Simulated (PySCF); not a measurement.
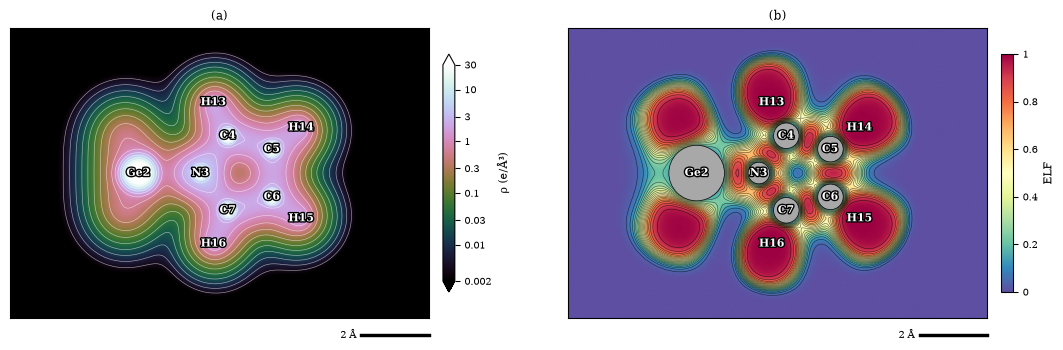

Figure 1: C$_{5}$H$_{9}$GeN (SMILES [CH3][GeH2][n]1cccc1). (a) electron density; (b) ELF on the plane of atoms N3, C7 and H16. Grey discs cover the atomic cores in the ELF map.

Geometry: GFN2-xTB.

Method: PySCF 2.14.0, PBE0/def2-SVPD, SCF density, gas phase.

```yaml
atoms:
  - { symbol: C, position_ang: [2.5378, 0.2969, 0.6198] }
  - { symbol: Ge, position_ang: [1.3847, -0.5119, -0.7553] }
  - { symbol: N, position_ang: [-0.3866, -0.1985, -0.3455] }
  - { symbol: C, position_ang: [-1.1775, -0.9686, 0.4617] }
  - { symbol: C, position_ang: [-2.3910, -0.3668, 0.6165] }
  - { symbol: C, position_ang: [-2.3505, 0.8338, -0.1243] }
  - { symbol: C, position_ang: [-1.1141, 0.9059, -0.6942] }
  - { symbol: H, position_ang: [2.3683, 1.3704, 0.6692] }
  - { symbol: H, position_ang: [3.5884, 0.1243, 0.4036] }
  - { symbol: H, position_ang: [2.3132, -0.1281, 1.5957] }
  - { symbol: H, position_ang: [1.5765, 0.0883, -2.1197] }
  - { symbol: H, position_ang: [1.5050, -2.0083, -0.8246] }
  - { symbol: H, position_ang: [-0.8076, -1.8974, 0.8578] }
  - { symbol: H, position_ang: [-3.2219, -0.7362, 1.1859] }
  - { symbol: H, position_ang: [-3.1448, 1.5483, -0.2233] }
  - { symbol: H, position_ang: [-0.6874, 1.6569, -1.3347] }
```

Q: Interpret the plot.

A: Atoms in the plane: Ge, N, C and H. C–C (1.36 Å): ρ at the midpoint is about 2.2 e/Å³; the ELF peaks at about 0.95 between the atoms, as expected for localised, covalent bonding. C–N (1.37 Å): ρ at the midpoint is about 2.3 e/Å³; the ELF peaks at about 0.90 between the atoms; localised, covalent bonding. Ge–N (1.84 Å): ρ at the midpoint is about 0.94 e/Å³; the ELF peaks at about 0.90 in the valence shell of N, 0.6 Å from its nucleus, and is about 0.50 at the midpoint. C–H (1.07 Å): the density is about 2 e/Å³ at the midpoint; the ELF climbs to about 1 towards the hydrogen, as it does in any bond to H; a covalent bond by its length. C–C (1.41 Å): ρ is about 2 e/Å³ halfway; the ELF peaks at about 0.95 between the atoms; a covalent bond.

A run of the TDDFT PBE0/def2-SVPD calculation behind this (16 atoms in its input) took 50 s (wall time) on one thread of Arm Neoverse V1, with a peak memory of 0.98 GiB. The host was shared with other jobs, which can slow a run.
